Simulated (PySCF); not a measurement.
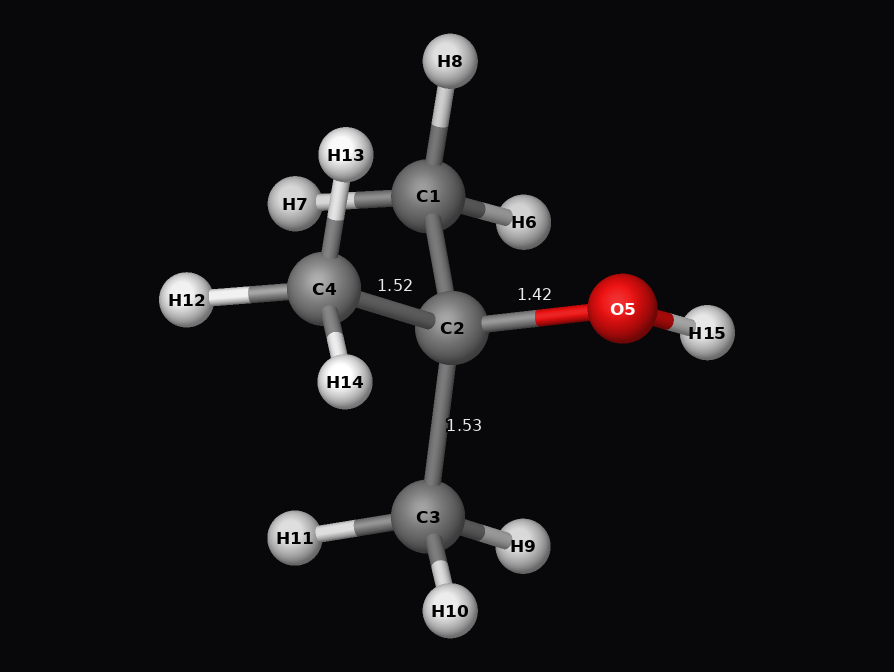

Bond lengths are marked in Å; every bond is drawn as one stick. The geometry was computed by an optimisation with PBE0-D3(BJ)/def2-SVP. No frequency run is at hand to confirm it as a minimum.

Q: Assign a bond order to each marked bond.

A: C2–C3 single; C2–C4 single; C2–O5 single.

Q: Give the structure as SMILES.

A: CC(C)(C)O

The PBE0-D3(BJ)/def2-SVP geometry optimisation behind this (15 atoms in its input) took 29 s on one thread (processor not recorded).
